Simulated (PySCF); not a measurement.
## Single-point calculation, with input and output: AlHSCl

System: AlHSCl, multiplicity 2.
Method: CCSDT/STO-3G, UHF (PySCF 2.14.0).

A bond length was changed on purpose from its optimised value.

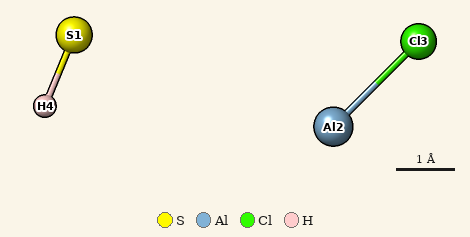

Fig. 1: The structure as given in the input (ball-and-stick view, seen at a tilt; atoms are numbered from 1 in the order of the input). Sticks mark near contacts. Bond lengths as drawn: Al–Cl 2.11 Å and H–S 1.34 Å.

Key numbers:

```csv
quantity,value
outcome,converged
total energy,−1087.426923 hartree
SCF energy,−1087.366498 hartree
correlation energy,−0.060424 hartree
basis functions,28
T1 diagnostic,0.007
⟨S²⟩,0.753
hardware,"1 thread of Intel Xeon @ 2.50GHz (Skylake/Cascade Lake), 16 GiB of memory available, shared host"
wall time,2.8 s
peak memory,0.11 GiB
```

Notes:

Also noted for this run: the logged alpha LUMO, the gap or both are in doubt.

The input (input.py):
```python
from pyscf import gto, scf, cc

mol = gto.M(
    atom='''
S    1.440473   2.797848  -2.369249
Al  -0.394100  -0.525900   0.609100
Cl   0.226200  -2.507400   0.251000
H    0.784273   3.801048  -1.760149
''',
    basis='sto-3g',
    spin=1,
    verbose=4,
    charge=0,
    max_memory=1860,
)

mf = scf.UHF(mol)
mf.conv_tol = 1e-10
mf.kernel()
if not mf.converged:
    mf = mf.newton().run(mf.mo_coeff, mf.mo_occ)

mycc = cc.CCSDT(mf, frozen=15)
mycc.kernel()
e_tot = mycc.e_tot
print('E(%s) = %.9f' % ('CCSDT', e_tot))
```

Command:
```bash
OMP_NUM_THREADS=1 python input.py
```

Log:
```
PySCF version 2.14.0

[INPUT] num. atoms = 4
[INPUT] num. electrons = 47
[INPUT] charge = 0
[INPUT] spin (= nelec alpha-beta = 2S) = 1
[INPUT] symmetry False subgroup None
[INPUT] Mole.unit = angstrom
[INPUT] Symbol           X                Y                Z      unit          X                Y                Z       unit  Magmom
[INPUT]  1 S      1.440473000000   2.797848000000  -2.369249000000 AA    2.722099459831   5.287166458162  -4.477231730900 Bohr   0.0
[INPUT]  2 Al    -0.394100000000  -0.525900000000   0.609100000000 AA   -0.744741065691  -0.993806968909   1.151032182473 Bohr   0.0
[INPUT]  3 Cl     0.226200000000  -2.507400000000   0.251000000000 AA    0.427456049377  -4.738299284734   0.474321257266 Bohr   0.0
[INPUT]  4 H      0.784273000000   3.801048000000  -1.760149000000 AA    1.482061176891   7.182939706326  -3.326199548427 Bohr   0.0

nuclear repulsion = 111.152117001727
number of shells = 16
number of NR pGTOs = 84
number of NR cGTOs = 28
basis = sto-3g
ecp = {}

******** <class 'pyscf.scf.uhf.UHF'> ********
method = UHF
initial guess = minao
damping factor = 0
level_shift factor = 0
DIIS = <class 'pyscf.scf.diis.CDIIS'>
diis_start_cycle = 1
diis_space = 8
diis_damp = 0
SCF conv_tol = 1e-10
SCF conv_tol_grad = None
SCF max_cycles = 50
direct_scf = True
direct_scf_tol = 1e-13
number electrons alpha = 24  beta = 23
Set gradient conv threshold to 1e-05
init E= -1086.20612705987
  alpha nocc = 24  HOMO = -0.255324454783551  LUMO = 0.18789083471656
  beta  nocc = 23  HOMO = -0.275436780495312  LUMO = -0.255324454783551

WARN: HOMO -0.255324454783551 >= LUMO -0.255324454783551

cycle= 1 E= -1086.97975579432  delta_E= -0.774  |g|= 0.291  |ddm|=  1.8
  alpha nocc = 24  HOMO = 0.0239617334841514  LUMO = 0.117183426214652
  beta  nocc = 23  HOMO = 0.092279992326416  LUMO = 0.0954992398934913
  HOMO = 0.0922799923264  LUMO = 0.0954992398935  gap/eV = 0.08760
cycle= 2 E= -1083.61553617166  delta_E= 3.36  |g|= 0.599  |ddm|= 3.57
  alpha nocc = 24  HOMO = -0.193641725474227  LUMO = 0.337014696120522
  beta  nocc = 23  HOMO = -0.233178416483123  LUMO = 0.0897451242929082
  HOMO = -0.193641725474  LUMO = 0.0897451242929  gap/eV = 7.71135
cycle= 3 E= -1087.03244097417  delta_E= -3.42  |g|= 0.201  |ddm|= 3.55
  alpha nocc = 24  HOMO = -0.130968935444055  LUMO = 0.2643486663574
  beta  nocc = 23  HOMO = -0.131069611175475  LUMO = 0.0349466360592388
  HOMO = -0.130968935444  LUMO = 0.0349466360592  gap/eV = 4.51479
cycle= 4 E= -1087.05566741104  delta_E= -0.0232  |g|= 0.132  |ddm|= 0.186
  alpha nocc = 24  HOMO = 0.035013282959897  LUMO = 0.152195130054891
  beta  nocc = 23  HOMO = 0.0325604058751852  LUMO = 0.0350000936355368

WARN: HOMO 0.035013282959897 >= LUMO 0.0350000936355368

cycle= 5 E= -1087.34446197491  delta_E= -0.289  |g|= 0.136  |ddm|= 1.87
  alpha nocc = 24  HOMO = -0.0192956947676988  LUMO = 0.177661526607962
  beta  nocc = 23  HOMO = -0.0134824938142901  LUMO = 0.0727170816195725
  HOMO = -0.0134824938143  LUMO = 0.0727170816196  gap/eV = 2.34561
cycle= 6 E= -1087.35136809767  delta_E= -0.00691  |g|= 0.113  |ddm|= 0.0836
  alpha nocc = 24  HOMO = -0.0791199235262136  LUMO = 0.209175524477488
  beta  nocc = 23  HOMO = -0.0664803381045583  LUMO = 0.0986426938188691
  HOMO = -0.0664803381046  LUMO = 0.0986426938189  gap/eV = 4.49323
cycle= 7 E= -1087.35732677374  delta_E= -0.00596  |g|= 0.0882  |ddm|= 0.0807
  alpha nocc = 24  HOMO = -0.241872941839664  LUMO = 0.305297910033443
  beta  nocc = 23  HOMO = -0.187418884808543  LUMO = 0.174382000347663
  HOMO = -0.187418884809  LUMO = 0.174382000348  gap/eV = 9.84510
cycle= 8 E= -1087.36615866092  delta_E= -0.00883  |g|= 0.0151  |ddm|= 0.224
  alpha nocc = 24  HOMO = -0.213567635736175  LUMO = 0.323172630504107
  beta  nocc = 23  HOMO = -0.213871792951669  LUMO = 0.209194273050915
  HOMO = -0.213567635736  LUMO = 0.209194273051  gap/eV = 11.50394
cycle= 9 E= -1087.36648258375  delta_E= -0.000324  |g|= 0.00224  |ddm|= 0.0538
  alpha nocc = 24  HOMO = -0.220093504460888  LUMO = 0.319286364110339
  beta  nocc = 23  HOMO = -0.21316101345494  LUMO = 0.208271008297761
  HOMO = -0.213161013455  LUMO = 0.208271008298  gap/eV = 11.46775
cycle= 10 E= -1087.36648583927  delta_E= -3.26e-06  |g|= 0.0031  |ddm|= 0.0115
  alpha nocc = 24  HOMO = -0.217086298175717  LUMO = 0.321194250554947
  beta  nocc = 23  HOMO = -0.213955947947707  LUMO = 0.209116482735843
  HOMO = -0.213955947948  LUMO = 0.209116482736  gap/eV = 11.51239
cycle= 11 E= -1087.3664963191  delta_E= -1.05e-05  |g|= 0.00133  |ddm|= 0.00692
  alpha nocc = 24  HOMO = -0.2148805687213  LUMO = 0.322799230671135
  beta  nocc = 23  HOMO = -0.214701947036623  LUMO = 0.209952080055519
  HOMO = -0.214701947037  LUMO = 0.209952080056  gap/eV = 11.55542
cycle= 12 E= -1087.36649828206  delta_E= -1.96e-06  |g|= 0.00012  |ddm|= 0.00368
  alpha nocc = 24  HOMO = -0.214755159764256  LUMO = 0.322907875814948
  beta  nocc = 23  HOMO = -0.214748148139077  LUMO = 0.210058384123406
  HOMO = -0.214748148139  LUMO = 0.210058384123  gap/eV = 11.55957
cycle= 13 E= -1087.36649831184  delta_E= -2.98e-08  |g|= 4.73e-05  |ddm|= 0.000462
  alpha nocc = 24  HOMO = -0.214767557511134  LUMO = 0.322895887819309
  beta  nocc = 23  HOMO = -0.214747674091076  LUMO = 0.210066578869447
  HOMO = -0.214747674091  LUMO = 0.210066578869  gap/eV = 11.55978
cycle= 14 E= -1087.36649832344  delta_E= -1.16e-08  |g|= 2.97e-05  |ddm|= 0.000344
  alpha nocc = 24  HOMO = -0.214766816470265  LUMO = 0.322896671888829
  beta  nocc = 23  HOMO = -0.2147466249869  LUMO = 0.210068005573222
  HOMO = -0.214746624987  LUMO = 0.210068005573  gap/eV = 11.55979
cycle= 15 E= -1087.36649833043  delta_E= -6.99e-09  |g|= 2.08e-05  |ddm|= 0.000276
  alpha nocc = 24  HOMO = -0.214766086541083  LUMO = 0.322897074810228
  beta  nocc = 23  HOMO = -0.214747860479559  LUMO = 0.210066683583852
  HOMO = -0.21474786048  LUMO = 0.210066683584  gap/eV = 11.55979
cycle= 16 E= -1087.36649833644  delta_E= -6.01e-09  |g|= 6.13e-06  |ddm|= 0.000465
  alpha nocc = 24  HOMO = -0.214765818092122  LUMO = 0.322897124766401
  beta  nocc = 23  HOMO = -0.214748070868521  LUMO = 0.210067184050803
  HOMO = -0.214748070869  LUMO = 0.210067184051  gap/eV = 11.55981
cycle= 17 E= -1087.3664983368  delta_E= -3.57e-10  |g|= 9.46e-07  |ddm|= 0.000129
  alpha nocc = 24  HOMO = -0.214766012704555  LUMO = 0.322897023949864
  beta  nocc = 23  HOMO = -0.214747928408462  LUMO = 0.210067250869057
  HOMO = -0.214747928408  LUMO = 0.210067250869  gap/eV = 11.55981
cycle= 18 E= -1087.3664983368  delta_E= -3.18e-12  |g|= 1.09e-07  |ddm|= 9.35e-06
  alpha nocc = 24  HOMO = -0.214766008660753  LUMO = 0.322897022803155
  beta  nocc = 23  HOMO = -0.214747918160139  LUMO = 0.210067263320054
  HOMO = -0.21474791816  LUMO = 0.21006726332  gap/eV = 11.55981
Extra cycle  E= -1087.3664983368  delta_E=    0  |g|= 5.64e-08  |ddm|= 2.81e-07
converged SCF energy = -1087.3664983368  <S^2> = 0.75287  2S+1 = 2.0028679

******** <class 'pyscf.cc.uccsdt.UCCSDT'> ********
UCCSDT nocc = (np.int64(9), np.int64(8)), nmo = (13, 13)
Allocating only the i<=j<=k part of the T3 amplitude in memory
frozen orbitals 15
max_cycle = 50
conv_tol = 1e-07
conv_tol_normt = 1e-06
diis with the T3 amplitude
diis_space = 6
diis_start_cycle = 0
diis_start_energy_diff = 1e+09
einsum_backend: numpy
_make_eris_incore_UCCSDT
blksize_o_aaa     8    blksize_v_aaa     5
blksize_o_aab     8    blksize_v_aab     5

WARN: A large `blksize_v_aaa` is being used, which may cause large memory consumption
      for storing contraction intermediates. If memory is sufficient, consider using
      `pyscf.cc.uccsdt_highm.UCCSDT` instead.

WARN: A large `blksize_v_aab` is being used, which may cause large memory consumption
      for storing contraction intermediates. If memory is sufficient, consider using
      `pyscf.cc.uccsdt_highm.UCCSDT` instead.

Approximate memory usage estimate
    T3 memory                 153 KB
    R3 memory                 153 KB
    ERIs memory               669 KB
    T1-ERIs memory            669 KB
    Intermediates memory      669 KB
    Block workspace           633 KB
Init t2, MP2 energy = -0.0387024429577763
Init E_corr(UCCSDT) = -0.0387024429577808
cycle =  1  E_corr(UCCSDT) = -0.050980172764  dE = -1.227772980617e-02  norm(d tamps) = 6.66793091e-02
cycle =  2  E_corr(UCCSDT) = -0.056746531547  dE = -5.766358783069e-03  norm(d tamps) = 3.12741359e-02
cycle =  3  E_corr(UCCSDT) = -0.059028677384  dE = -2.282145837366e-03  norm(d tamps) = 1.41444608e-02
cycle =  4  E_corr(UCCSDT) = -0.060445091499  dE = -1.416414114392e-03  norm(d tamps) = 7.89529038e-03
cycle =  5  E_corr(UCCSDT) = -0.060408672237  dE =  3.641926182962e-05  norm(d tamps) = 1.38420648e-03
cycle =  6  E_corr(UCCSDT) = -0.060403819244  dE =  4.852993137669e-06  norm(d tamps) = 6.85405941e-04
cycle =  7  E_corr(UCCSDT) = -0.060425264713  dE = -2.144546904835e-05  norm(d tamps) = 2.79481353e-04
cycle =  8  E_corr(UCCSDT) = -0.060424326860  dE =  9.378528388476e-07  norm(d tamps) = 6.53350027e-05
cycle =  9  E_corr(UCCSDT) = -0.060424716275  dE = -3.894147515629e-07  norm(d tamps) = 2.29806173e-05
cycle = 10  E_corr(UCCSDT) = -0.060424323881  dE =  3.923942501205e-07  norm(d tamps) = 8.27037828e-06
cycle = 11  E_corr(UCCSDT) = -0.060424413472  dE = -8.959195166303e-08  norm(d tamps) = 2.07826454e-06
cycle = 12  E_corr(UCCSDT) = -0.060424468143  dE = -5.467093753403e-08  norm(d tamps) = 8.62675251e-07
```

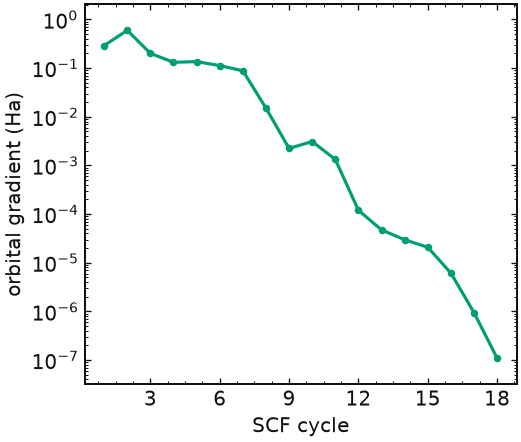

Fig. 2: Convergence of the self-consistent field: orbital gradient against the SCF cycle. The residual comes down, with one marked jump up, by a factor of about 2, at step 2.

```
UCCSDT converged
E(UCCSDT) = -1087.426922804943   E_corr = -0.06042446814341375
E_corr(same-spin) = -0.00225644719354975
E_corr(oppo-spin) = -0.058168020949864
E(CCSDT) = -1087.426922805
```
